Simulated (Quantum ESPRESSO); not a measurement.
# Angle-resolved view of the (110) face of zinc-blende BN (18-atom slab)

How far below the vacuum do the levels of the (110) face of zinc-blende BN (18-atom slab) lie, and where along the normal do they sit?

Main program and level: Quantum ESPRESSO 7.5; DFT, PBEsol, plane waves, ultrasoft GBRV pseudopotentials, scalar-relativistic.

## (1) The structure

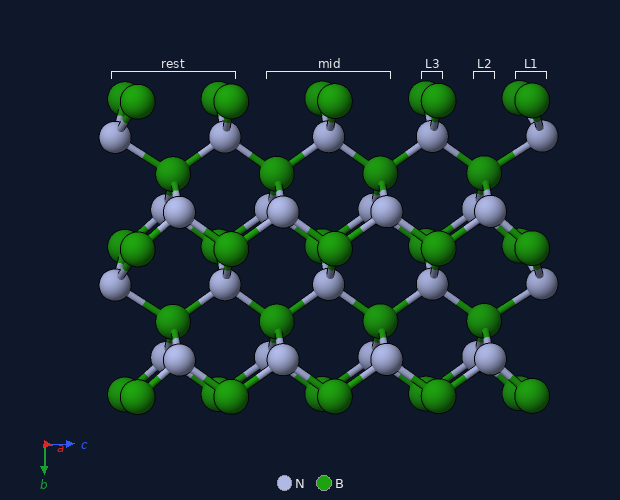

The cell as given, from the side, with the c axis across the page (nitrogen light blue, boron green). 1×2×1 cells are drawn. Some periodic images of atoms are drawn too.

The cell holds 18 atoms: 9 N and 9 B. Its edges and angles: a = 2.556 Å, b = 3.615 Å, c = 24.525 Å, α = 90.0°, β = 90.0°, γ = 90.0°. It derives from BN. How the cell was made: stoichiometric; both faces alike; atomic planes: 9. Regions: L1, 2 atoms (1 B and 1 N); L2, 2 atoms (1 N and 1 B); L3, 2 atoms (1 N and 1 B); mid, 6 atoms (3 B and 3 N); rest, 6 atoms (3 B and 3 N). Vacuum lies along c.

## (2) Relaxation

Levels and vacuum steps follow bond lengths, so the atoms are relaxed first. 6 atoms are held to stand for the bulk.

The input, relax.in:

```
&control
  calculation = 'relax'
  prefix = 'pes'
  outdir = './tmp'
  pseudo_dir = './pp'
  tprnfor = .true.
  nstep = 45
  forc_conv_thr = 0.00117
/
&system
  ibrav = 0
  nat = 18
  ntyp = 2
  ecutwfc = 40.0
  ecutrho = 200.0
  occupations = 'smearing'
  nbnd = 50
  smearing = 'fd'
  degauss = 0.00147
/
&electrons
  conv_thr = 1.1e-07
  mixing_beta = 0.3
  electron_maxstep = 120
  mixing_mode = 'local-TF'
/
&ions
/
ATOMIC_SPECIES
N 14.0070 n_pbesol_v1.2.uspp.F.UPF
B 10.8100 b_pbesol_v1.4.uspp.F.UPF
CELL_PARAMETERS angstrom
 2.556191014 0.000000000 0.000000000
 0.000000000 3.615000000 0.000000000
 0.000000000 0.000000000 24.524764056
ATOMIC_POSITIONS crystal
N 0.500000000 0.250000000 0.714574216
B 0.000000000 0.000000000 0.698264172
B 0.500000000 0.500000000 0.656343462
N 1.000000000 0.750000000 0.656343462
B 0.000000000 0.000000000 0.604228975
N 0.500000000 0.250000000 0.604228975
B 0.500000000 0.500000000 0.552114487 0 0 0
N 1.000000000 0.750000000 0.552114487 0 0 0
B 0.000000000 0.000000000 0.500000000 0 0 0
N 0.500000000 0.250000000 0.500000000 0 0 0
B 0.500000000 0.500000000 0.447885513 0 0 0
N 1.000000000 0.750000000 0.447885513 0 0 0
B 0.000000000 0.000000000 0.395771025
N 0.500000000 0.250000000 0.395771025
B 0.500000000 0.500000000 0.343656538
N 1.000000000 0.750000000 0.343656538
B 0.000000000 0.000000000 0.301735828
N 0.500000000 0.250000000 0.285425784
K_POINTS automatic
8 6 1 0 0 0
```

Command:

```
$ OMP_NUM_THREADS=1 mpirun -n 4 pw.x -nk 4 -in relax.in > relax.out
```

The program printed:

```text
Program PWSCF v.7.5 starts

     This program is part of the open-source Quantum ESPRESSO suite
     for quantum simulation of materials; please cite
         "P. Giannozzi et al., J. Phys.:Condens. Matter 21 395502 (2009);
         "P. Giannozzi et al., J. Phys.:Condens. Matter 29 465901 (2017);
         "P. Giannozzi et al., J. Chem. Phys. 152 154105 (2020);
          URL
     in publications or presentations arising from this work. More details at

     Parallel version (MPI & OpenMP), running on       4 processor cores
     Number of MPI processes:                 4
     Threads/MPI process:                     1

     MPI processes distributed on     1 nodes
     93146 MiB available memory on the printing compute node when the environment starts

     Current dimensions of program PWSCF are:
     Max number of different atomic species (ntypx) = 10
     Max number of k-points (npk) =  40000
     Max angular momentum in pseudopotentials (lmaxx) =  4
     Message from routine setup:
     using ibrav=0 with symmetry is DISCOURAGED, use correct ibrav instead

     K-points division:     npool     =       4
     Subspace diagonalization in iterative solution of the eigenvalue problem:
     a serial algorithm will be used

     G-vector sticks info
     --------------------
     sticks:   dense  smooth     PW     G-vecs:    dense   smooth      PW
     Sum         523     417    137                73019    52275    9405

     Using Slab Decomposition

     bravais-lattice index     =            0
     lattice parameter (alat)  =       4.8305  a.u.
     unit-cell volume          =    1529.3365 (a.u.)^3
     number of atoms/cell      =           18
     number of atomic types    =            2
     number of electrons       =        72.00
     number of Kohn-Sham states=           50
     kinetic-energy cutoff     =      40.0000  Ry
     charge density cutoff     =     200.0000  Ry
     scf convergence threshold =      1.1E-07
     mixing beta               =       0.3000
     number of iterations used =            8  local-TF  mixing
     energy convergence thresh.=      1.0E-04
     force convergence thresh. =      1.2E-03
     Exchange-correlation= SLA  PW   PSX  PSC
                           (   1   4  10   8   0   0   0)
     nstep                     =           45

     celldm(1)=   4.830501  celldm(2)=   0.000000  celldm(3)=   0.000000
     celldm(4)=   0.000000  celldm(5)=   0.000000  celldm(6)=   0.000000

     crystal axes: (cart. coord. in units of alat)
               a(1) = (   1.000000   0.000000   0.000000 )
               a(2) = (   0.000000   1.414214   0.000000 )
               a(3) = (   0.000000   0.000000   9.594261 )

     reciprocal axes: (cart. coord. in units 2 pi/alat)
               b(1) = (  1.000000  0.000000  0.000000 )
               b(2) = (  0.000000  0.707107  0.000000 )
               b(3) = (  0.000000  0.000000  0.104229 )

     PseudoPot. # 1 for N  read from file:
     ./pp/n_pbesol_v1.2.uspp.F.UPF
     Pseudo is Ultrasoft + core correction, Zval =  5.0
     Generated by new atomic code, or converted to UPF format
     Using radial grid of  729 points,  4 beta functions with:
                l(1) =   0
                l(2) =   0
                l(3) =   1
                l(4) =   1
     Q(r) pseudized with  8 coefficients,  rinner =    0.900   0.900   0.900

     PseudoPot. # 2 for B  read from file:
     ./pp/b_pbesol_v1.4.uspp.F.UPF
     Pseudo is Ultrasoft + core correction, Zval =  3.0
     Generated by new atomic code, or converted to UPF format
     Using radial grid of  781 points,  4 beta functions with:
                l(1) =   0
                l(2) =   0
                l(3) =   1
                l(4) =   1
     Q(r) pseudized with  8 coefficients,  rinner =    1.100   1.100   1.100

     atomic species   valence    mass     pseudopotential
     N                 5.00    14.00700     N ( 1.00)
     B                 3.00    10.81000     B ( 1.00)

      4 Sym. Ops. (no inversion) found

   Cartesian axes

     site n.     atom                  positions (alat units)
         1        N      tau(   1) = (   0.5000000   0.3535534   6.8558116  )
         2        B      tau(   2) = (   0.0000000   0.0000000   6.6993288  )
         3        B      tau(   3) = (   0.5000000   0.7071068   6.2971306  )
         4        N      tau(   4) = (   1.0000000   1.0606602   6.2971306  )
         5        B      tau(   5) = (   0.0000000   0.0000000   5.7971306  )
         6        N      tau(   6) = (   0.5000000   0.3535534   5.7971306  )
         7        B      tau(   7) = (   0.5000000   0.7071068   5.2971306  )
         8        N      tau(   8) = (   1.0000000   1.0606602   5.2971306  )
         9        B      tau(   9) = (   0.0000000   0.0000000   4.7971306  )
        10        N      tau(  10) = (   0.5000000   0.3535534   4.7971306  )
        11        B      tau(  11) = (   0.5000000   0.7071068   4.2971306  )
        12        N      tau(  12) = (   1.0000000   1.0606602   4.2971306  )
        13        B      tau(  13) = (   0.0000000   0.0000000   3.7971306  )
        14        N      tau(  14) = (   0.5000000   0.3535534   3.7971306  )
        15        B      tau(  15) = (   0.5000000   0.7071068   3.2971306  )
        16        N      tau(  16) = (   1.0000000   1.0606602   3.2971306  )
        17        B      tau(  17) = (   0.0000000   0.0000000   2.8949323  )
        18        N      tau(  18) = (   0.5000000   0.3535534   2.7384495  )

     number of k points=    20  Fermi-Dirac smearing, width (Ry)=  0.0015
                       cart. coord. in units 2pi/alat
        k(    1) = (   0.0000000   0.0000000   0.0000000), wk =   0.0416667
        k(    2) = (   0.0000000   0.1178511   0.0000000), wk =   0.0833333
        k(    3) = (   0.0000000   0.2357023   0.0000000), wk =   0.0833333
        k(    4) = (   0.0000000  -0.3535534   0.0000000), wk =   0.0416667
        k(    5) = (   0.1250000   0.0000000   0.0000000), wk =   0.0833333
        k(    6) = (   0.1250000   0.1178511   0.0000000), wk =   0.1666667
        k(    7) = (   0.1250000   0.2357023   0.0000000), wk =   0.1666667
        k(    8) = (   0.1250000  -0.3535534   0.0000000), wk =   0.0833333
        k(    9) = (   0.2500000   0.0000000   0.0000000), wk =   0.0833333
        k(   10) = (   0.2500000   0.1178511   0.0000000), wk =   0.1666667
        k(   11) = (   0.2500000   0.2357023   0.0000000), wk =   0.1666667
        k(   12) = (   0.2500000  -0.3535534   0.0000000), wk =   0.0833333
        k(   13) = (   0.3750000   0.0000000   0.0000000), wk =   0.0833333
[...]
new trust radius        =       0.0096158758 bohr
     new conv_thr            =       0.0000000016 Ry

ATOMIC_POSITIONS (crystal)
[...]
B                0.0000000000        0.0002575781        0.6039171540
N                0.5000000000        0.2493682824        0.6043044428
B                0.5000000000        0.5000000000        0.5521144870    0   0   0
N                1.0000000000        0.7500000000        0.5521144870    0   0   0
B                0.0000000000        0.0000000000        0.5000000000    0   0   0
N                0.5000000000        0.2500000000        0.5000000000    0   0   0
B                0.5000000000        0.5000000000        0.4478855130    0   0   0
N                1.0000000000        0.7500000000        0.4478855130    0   0   0
B               -0.0000000000        0.0002575781        0.3960828460
N                0.5000000000        0.2493682824        0.3956955572
B                0.5000000000        0.4981923211        0.3411782741
N                1.0000000000        0.7404795796        0.3422829220
B                0.0000000000        0.0462025068        0.3004137122
N                0.5000000000        0.2299192287        0.2917192638

     XML data file
     NEW-OLD atomic charge density approx. for the potential

[...]
per-process dynamical memory:   107.4 Mb

     Self-consistent Calculation

[...]
Threshold (ethr) on eigenvalues was too large:
     Diagonalizing with lowered threshold

[...]
total energy              =    -239.56507903 Ry
[...]
iteration #  8     ecut=    40.00 Ry     beta= 0.30
     Davidson diagonalization with overlap
     ethr =  3.42E-11,  avg # of iterations =  1.0

[...]
total cpu time spent up to now is      285.2 secs

     total energy              =    -239.56507903 Ry
     estimated scf accuracy    <       0.00000003 Ry

     iteration #  9     ecut=    40.00 Ry     beta= 0.30
     Davidson diagonalization with overlap
     ethr =  3.42E-11,  avg # of iterations =  1.0

     negative rho (up, down):  4.661E-04 0.000E+00

     total cpu time spent up to now is      287.2 secs

     total energy              =    -239.56507903 Ry
     estimated scf accuracy    <       0.00000003 Ry

     iteration # 10     ecut=    40.00 Ry     beta= 0.30
     Davidson diagonalization with overlap
     ethr =  3.42E-11,  avg # of iterations =  1.0

     negative rho (up, down):  4.616E-04 0.000E+00

     total cpu time spent up to now is      289.1 secs

     total energy              =    -239.56507904 Ry
     estimated scf accuracy    <       0.00000003 Ry

     iteration # 11     ecut=    40.00 Ry     beta= 0.30
     Davidson diagonalization with overlap
     ethr =  3.42E-11,  avg # of iterations =  1.1

     negative rho (up, down):  4.605E-04 0.000E+00

     total cpu time spent up to now is      291.2 secs

     total energy              =    -239.56507904 Ry
     estimated scf accuracy    <       0.00000005 Ry

     iteration # 12     ecut=    40.00 Ry     beta= 0.30
     Davidson diagonalization with overlap
     ethr =  3.42E-11,  avg # of iterations =  1.0

     negative rho (up, down):  4.595E-04 0.000E+00

     total cpu time spent up to now is      293.1 secs

     total energy              =    -239.56507904 Ry
     estimated scf accuracy    <       0.00000004 Ry

     iteration # 13     ecut=    40.00 Ry     beta= 0.30
     Davidson diagonalization with overlap
     ethr =  3.42E-11,  avg # of iterations =  2.0

     negative rho (up, down):  4.601E-04 0.000E+00

     total cpu time spent up to now is      295.3 secs

     total energy              =    -239.56507903 Ry
     estimated scf accuracy    <       0.00000001 Ry

     iteration # 14     ecut=    40.00 Ry     beta= 0.30
     Davidson diagonalization with overlap
     ethr =  2.02E-11,  avg # of iterations =  1.2

     negative rho (up, down):  4.611E-04 0.000E+00

     total cpu time spent up to now is      297.4 secs

     total energy              =    -239.56507903 Ry
     estimated scf accuracy    <          5.7E-09 Ry

     iteration # 15     ecut=    40.00 Ry     beta= 0.30
     Davidson diagonalization with overlap
     ethr =  7.91E-12,  avg # of iterations =  2.0

     negative rho (up, down):  4.608E-04 0.000E+00

     total cpu time spent up to now is      299.7 secs

     End of self-consistent calculation

[...]
k = 0.0000-0.3536 0.0000 (  6506 PWs)   bands (ev):

[...]
k = 0.1250 0.1179 0.0000 (  6509 PWs)   bands (ev):

[...]
k = 0.1250 0.2357 0.0000 (  6493 PWs)   bands (ev):

[...]
k = 0.1250-0.3536 0.0000 (  6508 PWs)   bands (ev):

[...]
k = 0.2500 0.0000 0.0000 (  6556 PWs)   bands (ev):

[...]
k = 0.2500 0.1179 0.0000 (  6533 PWs)   bands (ev):

[...]
k = 0.2500 0.2357 0.0000 (  6547 PWs)   bands (ev):

[...]
k = 0.2500-0.3536 0.0000 (  6540 PWs)   bands (ev):

[...]
k = 0.3750 0.0000 0.0000 (  6486 PWs)   bands (ev):

[...]
11.3530  11.9439

          k = 0.3750 0.1179 0.0000 (  6537 PWs)   bands (ev):

[...]
11.7433  12.1937

          k = 0.3750 0.2357 0.0000 (  6583 PWs)   bands (ev):

[...]
12.3005  12.6319

          k = 0.3750-0.3536 0.0000 (  6584 PWs)   bands (ev):

[...]
12.4512  12.5298

          k =-0.5000 0.0000 0.0000 (  6522 PWs)   bands (ev):

[...]
11.9025  12.0743

          k =-0.5000 0.1179 0.0000 (  6538 PWs)   bands (ev):

[...]
12.0541  12.4241

          k =-0.5000 0.2357 0.0000 (  6600 PWs)   bands (ev):

[...]
-1.2020  -1.0104   1.4870   1.5876   5.4256   5.4790   8.9695   9.1630
     9.2941   9.6998  10.3268  10.5011  11.4633  11.5432  12.2426  12.6548
    12.7343  12.8119

          k =-0.5000-0.3536 0.0000 (  6616 PWs)   bands (ev):

   -14.4783 -14.3779 -14.1283 -13.9464 -13.6737 -13.4456 -13.1767 -12.6592
   -12.5004  -9.2983  -9.1350  -8.9292  -8.4817  -8.1626  -7.6417  -6.9670
    -6.6354  -5.9776  -5.3341  -5.1157  -4.5462  -4.2884  -3.9975  -3.5158
    -3.0648  -3.0511  -2.5662  -1.9121  -1.8433  -1.8038  -1.2445  -0.9683
    -0.9203  -0.7147   1.5974   1.6983   5.7847   5.8420  10.3510  10.4663
    10.8490  11.0987  11.2123  11.6816  11.8221  11.8947  11.9236  12.5246
    12.6160  12.6165

     the Fermi energy is     3.0547 ev

!    total energy              =    -239.56507903 Ry
     estimated scf accuracy    <          4.4E-10 Ry
     smearing contrib. (-TS)   =       0.00000000 Ry
     internal energy E=F+TS    =    -239.56507903 Ry

     The total energy is F=E-TS. E is the sum of the following terms:
     one-electron contribution =   -4299.94980116 Ry
     hartree contribution      =    2177.59641173 Ry
     xc contribution           =     -75.88050479 Ry
     ewald contribution        =    1958.66881519 Ry

     convergence has been achieved in  15 iterations

     negative rho (up, down):  4.608E-04 0.000E+00

     Forces acting on atoms (cartesian axes, Ry/au):

[...]
atom    7 type  2   force =     0.00000000   -0.00459176    0.00517730
     atom    8 type  1   force =     0.00000000   -0.00440829    0.00268112
     atom    9 type  2   force =     0.00000000    0.00372426    0.00000000
     atom   10 type  1   force =     0.00000000    0.00052987    0.00000000
     atom   11 type  2   force =     0.00000000   -0.00459176   -0.00517730
     atom   12 type  1   force =     0.00000000   -0.00440829   -0.00268112
     atom   13 type  2   force =     0.00000000    0.00012427    0.00261684
     atom   14 type  1   force =     0.00000000    0.00006443    0.00248276
     atom   15 type  2   force =     0.0000000
```

Elapsed: 7 min, on 4 MPI ranks of Arm Neoverse V2, shared host.

Step by step:

```
step  energy less that of the first step (eV)  largest force (eV/Å)
   1                                   0.0000                9.4414
   2                                  -2.1627                3.1657
   3                                  -2.4769                1.2468
   4                                  -2.5936                0.5161
   5                                  -2.6148                0.2324
   6                                  -2.6244                0.2184
   7                                  -2.6264                0.2033
   8                                  -2.6285                0.1779
   9                                  -2.6312                0.1297
  10                                  -2.6336                0.0823
  11                                  -2.6346                0.0694
  12                                  -2.6351                0.0849
```

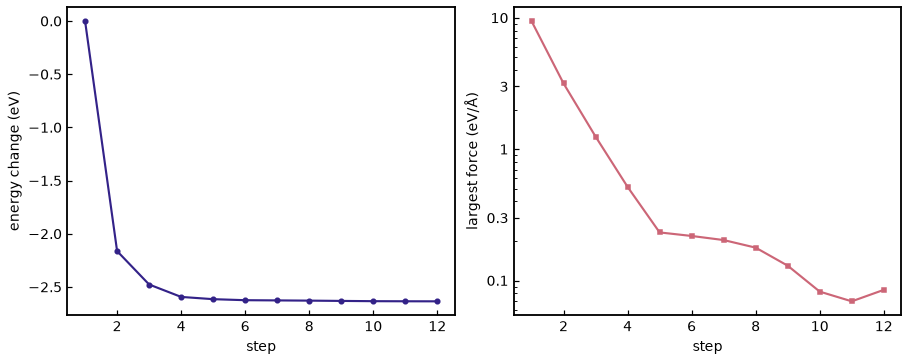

Energy and largest force along the relaxation.

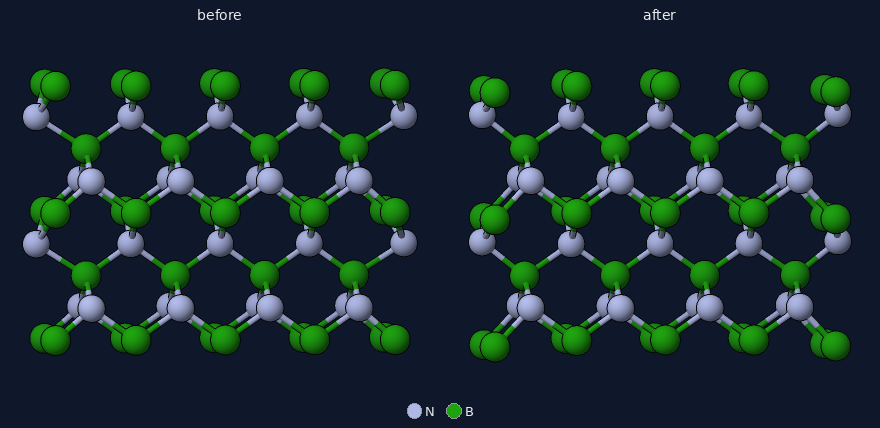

The structure before and after the relaxation, drawn at the same scale.

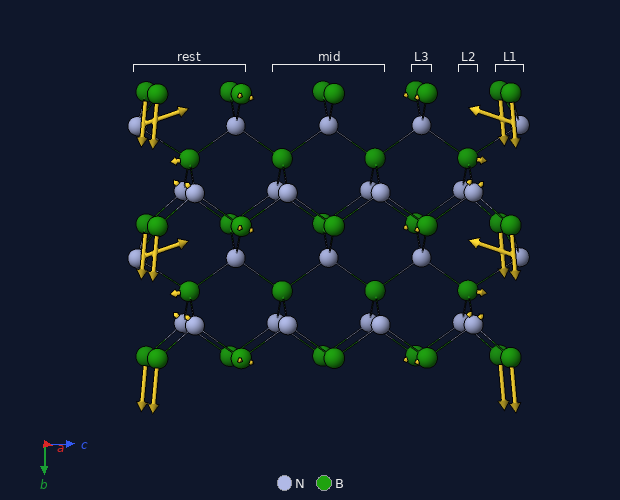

Displacements in the relaxation, exaggerated; the longest in the cell stands for 0.18 Å. 1×2×1 cells are drawn. Some periodic images of atoms are drawn too.

The atoms that moved most (Å):

```
atom     dx      dy      dz  length
 B17  0.000   0.182  -0.016   0.182
  B2  0.000   0.182   0.016   0.182
  N1  0.000  -0.058  -0.171   0.181
 N18  0.000  -0.058   0.171   0.181
  B3  0.000   0.007   0.043   0.043
 B15  0.000   0.007  -0.043   0.043
 N16  0.000  -0.020  -0.019   0.028
  N4  0.000  -0.020   0.019   0.028
```

The relaxed structure:

```cif
data_structure
_symmetry_space_group_name_H-M 'P 1'
_symmetry_Int_Tables_number 1
_cell_length_a 2.5562
_cell_length_b 3.6150
_cell_length_c 24.5248
_cell_angle_alpha 90.000
_cell_angle_beta 90.000
_cell_angle_gamma 90.000
_cell_volume 226.62
loop_
_atom_site_label
_atom_site_type_symbol
_atom_site_fract_x
_atom_site_fract_y
_atom_site_fract_z
_atom_site_occupancy
N1 N 0.50000 0.23398 0.70759 1
B2 B 0.00000 0.05023 0.69893 1
B3 B 0.50000 0.50185 0.65809 1
N4 N 0.00000 0.74437 0.65711 1
B5 B 0.00000 0.00218 0.60346 1
N6 N 0.50000 0.25108 0.60387 1
B7 B 0.50000 0.50000 0.55211 1
N8 N 0.00000 0.75000 0.55211 1
B9 B 0.00000 0.00000 0.50000 1
N10 N 0.50000 0.25000 0.50000 1
B11 B 0.50000 0.50000 0.44789 1
N12 N 0.00000 0.75000 0.44789 1
B13 B 0.00000 0.00218 0.39654 1
N14 N 0.50000 0.25108 0.39613 1
B15 B 0.50000 0.50185 0.34191 1
N16 N 0.00000 0.74437 0.34289 1
B17 B 0.00000 0.05023 0.30107 1
N18 N 0.50000 0.23398 0.29241 1
```

A gap read on the k-mesh alone can miss the band edges.

Numbers from this step:

```yaml
free_energy: -3259.4555 eV
fermi_energy: 3.065 eV
gap_on_the_k_mesh: 2.402 eV
```

The relaxation ends 146 meV an atom lower, with a reported largest force of 0.085 eV/Å.

(Continued in part 2 of 6.)

[Logs are printed without paths, hosts, clocks, repeated set-up lines and the standing remarks that a program may print on its own settings, such as how far it seeks lower states.]

[Hosts, paths, dates, database ids (printed as entryN), source tags and the programs' standing remarks are cut or masked in the printed files.]

[Maps of the electrostatic potential energy from the unnamed code leave out the sawtooth potential of an applied field or a dipole correction, so their vacuum need not be flat; work functions include it.]
